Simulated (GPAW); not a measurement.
Spin states calculation, with input and output: AlNH3F (part 1 of 3)

System: AlNH3F, SMILES [NH2][AlH][F].
Method: PBE/dzp, scalar-relativistic datasets (GPAW 26.7.0).

The geometry comes from this level: GFN2-xTB.

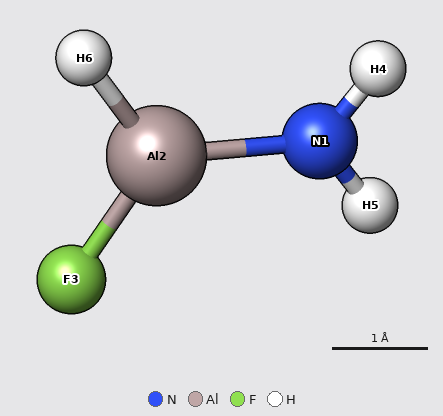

**Figure 1.** The structure (ball-and-stick view, seen at a tilt; atoms are numbered from 1 in the order of the input). Sticks mark near contacts.

### Summary

| quantity | value |
| --- | --- |
| outcome | converged |
| hardware | 1 thread of Arm Neoverse V1, 24 GiB of memory available, shared host |
| wall time | 63 s |
| peak memory | 1.4 GiB |

### The input (calc.py)
```python
from ase.io import read
from gpaw import GPAW

# Geometry
atoms = read('mol.xyz')
atoms.center(vacuum=4.5)

energies = {}
for name, charge, unpaired in [('singlet', 0, 0), ('triplet', 0, 2)]:
    atoms.set_initial_magnetic_moments([unpaired / len(atoms)] * len(atoms))
    calculator = GPAW(mode='lcao',
                      basis='dzp',
                      h=0.16,
                      xc='PBE',
                      charge=charge,
                      occupations={'name': 'fermi-dirac', 'width': 0.02, 'fixmagmom': unpaired > 0},
                      maxiter=100,
                      symmetry='off',
                      txt='-')
    atoms.calc = calculator
    energies[name] = atoms.get_potential_energy()
    print(f'{name:10} {energies[name]:12.5f} eV')

lowest = min(energies, key=energies.get)
for name, e in energies.items():
    print(f'{name:10} {e - energies[lowest]:8.3f} eV above the lowest')
```

### File mol.xyz
```
6

N     -0.630330     0.268530    -0.692910
Al     0.516380    -0.172550     0.584190
F      1.110270    -1.703740     0.733100
H     -1.035310     1.180580    -0.851620
H     -0.993480    -0.369270    -1.392040
H      1.032470     0.796450     1.619290
```

Run as:
```bash
python3 calc.py
```

### The program's output
```
__  _  _
 | _ |_)|_||  |
 |__||  | ||/\| - 26.7.0

units:  Angstrom and eV
cores:  1
OpenMP: False

Versions:
  Python: 3.12.14
  ASE:    3.29.0
  Numpy:  2.5.5
  Scipy:  1.18.1
  Libxc:  7.0.0

        _gpaw.cpython-312-aarch64-linux-gnu.so

Input parameters:
  mode=LCAO(),
  basis={'default': 'dzp'},
  charge=0.0,
  h=0.16,
  maxiter=100,
  occupations=Occupations(name='fermi-dirac', width=0.02, fixmagmom=False),
  symmetry=Symmetry(point_group=False, time_reversal=False),
  xc=XC(name='PBE')
        .--------------------------.
       /|                          |
      / |                          |
     /  |                          |
    /   |                          |
   /    |                          |
  /     |                          |
 *      |                          |
 |      |            H             |
 |      |                          |
 |      |          Al              |
 |      |       H   F              |
 |      |        N                 |
 |      |      H                   |
 |      |                          |
 |      .--------------------------.
 |     /                          /
 |    /                          /
 |   /                          /
 |  /                          /
 | /                          /
 |/                          /
 *--------------------------*

Atoms  # Å, Bohr magnetons
|   | symbol |        x |        y |        z |    initial magnetic moments |
|---|--------|----------|----------|----------|-----------------------------|
| 0 |      N | 4.904980 | 6.472270 | 5.199130 | ( 0.0000,  0.0000,  0.0000) |
| 1 |     Al | 6.051690 | 6.031190 | 6.476230 | ( 0.0000,  0.0000,  0.0000) |
| 2 |      F | 6.645580 | 4.500000 | 6.625140 | ( 0.0000,  0.0000,  0.0000) |
| 3 |      H | 4.500000 | 7.384320 | 5.040420 | ( 0.0000,  0.0000,  0.0000) |
| 4 |      H | 4.541830 | 5.834470 | 4.500000 | ( 0.0000,  0.0000,  0.0000) |
| 5 |      H | 6.567780 | 7.000190 | 7.511330 | ( 0.0000,  0.0000,  0.0000) |

Unit cell  # Å
| periodic |         x |         y |         z |   lengths |    angles |
|----------|-----------|-----------|-----------|-----------|-----------|
|       no | 11.145580 |  0.000000 |  0.000000 | 11.145580 | 90.000000 |
|       no |  0.000000 | 11.884320 |  0.000000 | 11.884320 | 90.000000 |
|       no |  0.000000 |  0.000000 | 12.011330 | 12.011330 | 90.000000 |

Number of symmetries: 1
Symmetry operations  # r_c * U_cc + t_c -> r_c
|   | kind |            matrix            |
|---|------|------------------------------|
| 0 |  E   |  1, 0, 0,  0, 1, 0,  0, 0, 1 |

BZ-sampling:
  Number of BZ points: 1
  Number of IBZ points: 1

  Monkhorst-Pack size: [1, 1, 1]
  Monkhorst-Pack shift: [0, 0, 0]

K-points  # in reciprocal-cell coordinates
|   |                                coordinates |     weight |
|---|--------------------------------------------|------------|
| 0 | (  0.00000000,   0.00000000,   0.00000000) | 1.00000000 |

basis functions: 54
Spin-components: 1 (collinear spins)
Bands:           15
Projectors:      24
Spin-degeneracy: 2
Datatype:        <class 'float'>

  Storage: CPU
  Wave functions: 6_480 bytes (6_480 per core)

Parallelization:
  kpt:    1
  domain: 1
  band:   1

Density:
  Valence electrons: 18.0
  Components: 1
  Grid points: [68 76 76]
  Charge: 0.0  # |e|

Potential:
  Grid points: [68 76 76]

species:
  N:
    name:    Nitrogen
    Z:       7.0
    valence: 5
    core:    2
    charge:  0.0  # [|e|]
    file:    N.PBE.gz
    compensation charges:
      type: gauss
      rc: 0.18  # [Å]
      lmax: 2
    cutoffs:
      filter: 1.11  # [Å]
      core: 0.96  # [Å]
    projectors
    | kind |    occ | energy [eV] | rcut [Å] |
    |------|--------|-------------|----------|
    |   2s |  2.000 |     -18.583 |    0.603 |
    |   2p |  3.000 |      -7.089 |    0.529 |
    |    s |        |       8.629 |    0.603 |
    |    p |        |      20.123 |    0.529 |
    |    d |        |       0.000 |    0.577 |

    LCAO basis set for N:
      Name: dzp
      File: N.dzp.basis.gz
      Number of radial functions: 5
      Number of spherical harmonics: 13
        l=0, rc=4.8594 Bohr: 2s-sz confined orbital
        l=1, rc=6.0625 Bohr: 2p-sz confined orbital
        l=0, rc=2.6094 Bohr: 2s-dz split-valence wave
        l=1, rc=3.2656 Bohr: 2p-dz split-valence wave
        l=2, rc=6.0625 Bohr: d-type Gaussian polarization
      Number of RI-basis functions 0

  Al:
    name:    Aluminium
    Z:       13.0
    valence: 3
    core:    10
    charge:  0.0  # [|e|]
    file:    Al.PBE.gz
    compensation charges:
      type: gauss
      rc: 0.34  # [Å]
      lmax: 2
    cutoffs:
      filter: 1.91  # [Å]
      core: 2.36  # [Å]
    projectors
    | kind |    occ | energy [eV] | rcut [Å] |
    |------|--------|-------------|----------|
    |   3s |  2.000 |      -7.753 |    1.085 |
    |   3p |  1.000 |      -2.712 |    1.085 |
    |    s |        |      19.459 |    1.085 |
    |    p |        |      24.499 |    1.085 |
    |    d |        |       0.000 |    1.085 |

    LCAO basis set for Al:
      Name: dzp
      File: Al.dzp.basis.gz
      Number of radial functions: 5
      Number of spherical harmonics: 13
        l=0, rc=7.8750 Bohr: 3s-sz confined orbital
        l=1, rc=10.4219 Bohr: 3p-sz confined orbital
        l=0, rc=4.6094 Bohr: 3s-dz split-valence wave
        l=1, rc=6.2812 Bohr: 3p-dz split-valence wave
        l=2, rc=10.4219 Bohr: d-type Gaussian polarization
      Number of RI-basis functions 0

  F:
    name:    Fluorine
    Z:       9.0
    valence: 7
    core:    2
    charge:  0.0  # [|e|]
    file:    F.PBE.gz
    compensation charges:
      type: gauss
      rc: 0.20  # [Å]
      lmax: 2
    cutoffs:
      filter: 1.14  # [Å]
      core: 0.74  # [Å]
    projectors
    | kind |    occ | energy [eV] | rcut [Å] |
    |------|--------|-------------|----------|
    |   2s |  2.000 |     -29.898 |    0.635 |
    |   2p |  5.000 |     -11.110 |    0.635 |
    |    s |        |      -2.687 |    0.635 |
    |    p |        |      16.102 |    0.635 |
    |    d |        |       0.000 |    0.635 |

    LCAO basis set for F:
      Name: dzp
      File: F.dzp.basis.gz
      Number of radial functions: 5
      Number of spherical harmonics: 13
        l=0, rc=3.8594 Bohr: 2s-sz confined orbital
        l=1, rc=4.8750 Bohr: 2p-sz confined orbital
        l=0, rc=2.0156 Bohr: 2s-dz split-valence wave
        l=1, rc=2.6094 Bohr: 2p-dz split-valence wave
        l=2, rc=4.8750 Bohr: d-type Gaussian polarization
      Number of RI-basis functions 0

  H:
    name:    Hydrogen
    Z:       1.0
    valence: 1
    core:    0
    charge:  0.0  # [|e|]
    file:    H.PBE.gz
    compensation charges:
      type: gauss
      rc: 0.15  # [Å]
      lmax: 2
    cutoffs:
      filter: 0.85  # [Å]
      core: 0.53  # [Å]
    projectors
    | kind |    occ | energy [eV] | rcut [Å] |
    |------|--------|-------------|----------|
    |   1s |  1.000 |      -6.494 |    0.476 |
    |    s |        |      20.717 |    0.476 |
    |    p |        |       0.000 |    0.476 |

    LCAO basis set for H:
      Name: dzp
      File: H.dzp.basis.gz
      Number of radial functions: 3
      Number of spherical harmonics: 5
        l=0, rc=6.4219 Bohr: 1s-sz confined orbital
        l=0, rc=3.6094 Bohr: 1s-dz split-valence wave
        l=1, rc=6.4219 Bohr: p-type Gaussian polarization
      Number of RI-basis functions 0

Reference energy: -10836.696041  # eV

eigensolver:
  <gpaw.new.lcao.eigensolver.LCAOEigensolver object at 0xf69908e93410>
density mixing:
  MSR1-Mixer
  Pratt-step length: 0.05
  Maximum mixing coefficient: 0.75
  Old densities: 10
  SVD Regularization: 0.005
  Good broyden scale: 1.0
  Trust region scale: 1.0
  Backstep threshold: 4.0
  History deletion threshold: 6.0
  Fourier metric: weight=20.0, sigma=0.015

occupation numbers:
  Fermi-Dirac:
    width: 0.0200  # eV

FastPoissonSolver using
    Stencil: 6*3+1=19 point O(h^6) finite-difference Laplacian
    FFT axes: []
    FST axes: [np.int64(0), np.int64(1), np.int64(2)]

xc functional:
  name: PBE with 2 nearest neighbor stencil
interpolation: tri-quintic # 5. degree polynomial

        .--------------------------.
       /|                          |
      / |                          |
     /  |                          |
    /   |                          |
   /    |                          |
  /     |                          |
 *      |                          |
 |      |            H             |
 |      |                          |
 |      |          Al              |
 |      |       H   F              |
 |      |        N                 |
 |      |      H                   |
 |      |                          |
 |      .--------------------------.
 |     /                          /
 |    /                          /
 |   /                          /
 |  /                          /
 | /                          /
 |/                          /
 *--------------------------*

Atoms  # Å, Bohr magnetons
|   | symbol |        x |        y |        z |    initial magnetic moments |
|---|--------|----------|----------|----------|-----------------------------|
| 0 |      N | 4.904980 | 6.472270 | 5.199130 | ( 0.0000,  0.0000,  0.0000) |
| 1 |     Al | 6.051690 | 6.031190 | 6.476230 | ( 0.0000,  0.0000,  0.0000) |
| 2 |      F | 6.645580 | 4.500000 | 6.625140 | ( 0.0000,  0.0000,  0.0000) |
| 3 |      H | 4.500000 | 7.384320 | 5.040420 | ( 0.0000,  0.0000,  0.0000) |
| 4 |      H | 4.541830 | 5.834470 | 4.500000 | ( 0.0000,  0.0000,  0.0000) |
| 5 |      H | 6.567780 | 7.000190 | 7.511330 | ( 0.0000,  0.0000,  0.0000) |

Unit cell  # Å
| periodic |         x |         y |         z |   lengths |    angles |
|----------|-----------|-----------|-----------|-----------|-----------|
|       no | 11.145580 |  0.000000 |  0.000000 | 11.145580 | 90.000000 |
|       no |  0.000000 | 11.884320 |  0.000000 | 11.884320 | 90.000000 |
|       no |  0.000000 |  0.000000 | 12.011330 | 12.011330 | 90.000000 |

Number of symmetries: 1
Symmetry operations  # r_c * U_cc + t_c -> r_c
|   | kind |            matrix            |
|---|------|------------------------------|
| 0 |  E   |  1, 0, 0,  0, 1, 0,  0, 0, 1 |

BZ-sampling:
  Number of BZ points: 1
  Number of IBZ points: 1

  Monkhorst-Pack size: [1, 1, 1]
  Monkhorst-Pack shift: [0, 0, 0]

K-points  # in reciprocal-cell coordinates
|   |                                coordinates |     weight |
|---|--------------------------------------------|------------|
| 0 | (  0.00000000,   0.00000000,   0.00000000) | 1.00000000 |

basis functions: 54
Spin-components: 1 (collinear spins)
Bands:           15
Projectors:      24
Spin-degeneracy: 2
Datatype:        <class 'float'>

  Storage: CPU
  Wave functions: 6_480 bytes (6_480 per core)

Parallelization:
  kpt:    1
  domain: 1
  band:   1

Density:
  Valence electrons: 18.0
  Components: 1
  Grid points: [68 76 76]
  Charge: 0.0  # |e|

Potential:
  Grid points: [68 76 76]

species:
  N:
    name:    Nitrogen
    Z:       7.0
    valence: 5
    core:    2
    charge:  0.0  # [|e|]
    file:    N.PBE.gz
    compensation charges:
      type: gauss
      rc: 0.18  # [Å]
      lmax: 2
    cutoffs:
      filter: 1.11  # [Å]
      core: 0.96  # [Å]
    projectors
    | kind |    occ | energy [eV] | rcut [Å] |
    |------|--------|-------------|----------|
    |   2s |  2.000 |     -18.583 |    0.603 |
    |   2p |  3.000 |      -7.089 |    0.529 |
    |    s |        |       8.629 |    0.603 |
    |    p |        |      20.123 |    0.529 |
    |    d |        |       0.000 |    0.577 |

    LCAO basis set for N:
      Name: dzp
      File: N.dzp.basis.gz
      Number of radial functions: 5
      Number of spherical harmonics: 13
        l=0, rc=4.8594 Bohr: 2s-sz confined orbital
        l=1, rc=6.0625 Bohr: 2p-sz confined orbital
        l=0, rc=2.6094 Bohr: 2s-dz split-valence wave
        l=1, rc=3.2656 Bohr: 2p-dz split-valence wave
        l=2, rc=6.0625 Bohr: d-type Gaussian polarization
      Number of RI-basis functions 0

  Al:
    name:    Aluminium
    Z:       13.0
    valence: 3
    core:    10
    charge:  0.0  # [|e|]
    file:    Al.PBE.gz
    compensation charges:
      type: gauss
      rc: 0.34  # [Å]
      lmax: 2
    cutoffs:
      filter: 1.91  # [Å]
      core: 2.36  # [Å]
    projectors
    | kind |    occ | energy [eV] | rcut [Å] |
    |------|--------|-------------|----------|
    |   3s |  2.000 |      -7.753 |    1.085 |
    |   3p |  1.000 |      -2.712 |    1.085 |
    |    s |        |      19.459 |    1.085 |
    |    p |        |      24.499 |    1.085 |
    |    d |        |       0.000 |    1.085 |

    LCAO basis set for Al:
      Name: dzp
      File: Al.dzp.basis.gz
      Number of radial functions: 5
      Number of spherical harmonics: 13
        l=0, rc=7.8750 Bohr: 3s-sz confined orbital
        l=1, rc=10.4219 Bohr: 3p-sz confined orbital
        l=0, rc=4.6094 Bohr: 3s-dz split-valence wave
        l=1, rc=6.2812 Bohr: 3p-dz split-valence wave
        l=2, rc=10.4219 Bohr: d-type Gaussian polarization
      Number of RI-basis functions 0

  F:
    name:    Fluorine
    Z:       9.0
    valence: 7
    core:    2
    charge:  0.0  # [|e|]
    file:    F.PBE.gz
    compensation charges:
      type: gauss
      rc: 0.20  # [Å]
      lmax: 2
    cutoffs:
      filter: 1.14  # [Å]
      core: 0.74  # [Å]
    projectors
    | kind |    occ | energy [eV] | rcut [Å] |
    |------|--------|-------------|----------|
    |   2s |  2.000 |     -29.898 |    0.635 |
    |   2p |  5.000 |     -11.110 |    0.635 |
    |    s |        |      -2.687 |    0.635 |
    |    p |        |      16.102 |    0.635 |
    |    d |        |       0.000 |    0.635 |

    LCAO basis set for F:
      Name: dzp
      File: F.dzp.basis.gz
      Number of radial functions: 5
      Number of spherical harmonics: 13
        l=0, rc=3.8594 Bohr: 2s-sz confined orbital
        l=1, rc=4.8750 Bohr: 2p-sz confined orbital
        l=0, rc=2.0156 Bohr: 2s-dz split-valence wave
        l=1, rc=2.6094 Bohr: 2p-dz split-valence wave
        l=2, rc=4.8750 Bohr: d-type Gaussian polarization
      Number of RI-basis functions 0

  H:
    name:    Hydrogen
    Z:       1.0
    valence: 1
    core:    0
    charge:  0.0  # [|e|]
    file:    H.PBE.gz
    compensation charges:
      type: gauss
      rc: 0.15  # [Å]
      lmax: 2
    cutoffs:
      filter: 0.85  # [Å]
      core: 0.53  # [Å]
    projectors
    | kind |    occ | energy [eV] | rcut [Å] |
    |------|--------|-------------|----------|
    |   1s |  1.000 |      -6.494 |    0.476 |
    |    s |        |      20.717 |    0.476 |
    |    p |        |       0.000 |    0.476 |

    LCAO basis set for H:
      Name: dzp
      File: H.dzp.basis.gz
      Number of radial functions: 3
      Number of spherical harmonics: 5
        l=0, rc=6.4219 Bohr: 1s-sz confined orbital
        l=0, rc=3.6094 Bohr: 1s-dz split-valence wave
        l=1, rc=6.4219 Bohr: p-type Gaussian polarization
      Number of RI-basis functions 0

Reference energy: -10836.696041  # eV

eigensolver:
  <gpaw.new.lcao.eigensolver.LCAOEigensolver object at 0xf69908e932c0>
density mixing:
  MSR1-Mixer
  Pratt-step length: 0.05
  Maximum mixing coefficient: 0.75
  Old densities: 10
  SVD Regularization: 0.005
  Good broyden scale: 1.0
  Trust region scale: 1.0
  Backstep threshold: 4.0
  History deletion threshold: 6.0
  Fourier metric: weight=20.0, sigma=0.015

occupation numbers:
  Fermi-Dirac:
    width: 0.0200  # eV

FastPoissonSolver using
    Stencil: 6*3+1=19 point O(h^6) finite-difference Laplacian
    FFT axes: []
    FST axes: [np.int64(0), np.int64(1), np.int64(2)]

xc functional:
  name: PBE with 2 nearest neighbor stencil
interpolation: tri-quintic # 5. degree polynomial

Initialization done in: 6.369 s

convergence criteria:
- Maximum [total energy] change in last 3 cyles: 0.0005 eV / valence electron
- Maximum integral of absolute [dens]ity change: 0.0001 electrons / valence electron
- Maximum integral of absolute [eigenst]ate change: 4e-08 eV^2 / valence electron
maximum number of iterations: 100

SCF iterations
|iter     |     time |      energy | eigst |  dens |
|---------|----------|-------------|-------|-------|
|iter:   1| 00:00:07 |  -30.057760 |      c|       |
|iter:   2| 00:00:07 |  -29.383456 |      c| -0.67 |
|iter:   3| 00:00:08 |  -27.232348 |      c| -0.72 |
|iter:   4| 00:00:09 |  -27.193774 |      c| -1.27 |
|iter:   5| 00:00:10 |  -27.185343 |      c| -1.62 |
|iter:   6| 00:00:11 |  -27.184962c|      c| -2.31 |
|iter:   7| 00:00:12 |  -27.184910c|      c| -2.74 |
|iter:   8| 00:00:13 |  -27.184910c|      c| -3.30 |
|iter:   9| 00:00:14 |  -27.184910c|      c| -3.92 |
|iter:  10| 00:00:15 |  -27.184910c|      c| -4.76c|

Converged in 10 steps
SCF loop duration: 8.927 s (0.893 s/step)
Energy contributions relative to reference atoms: (reference = -10836.696041)
```
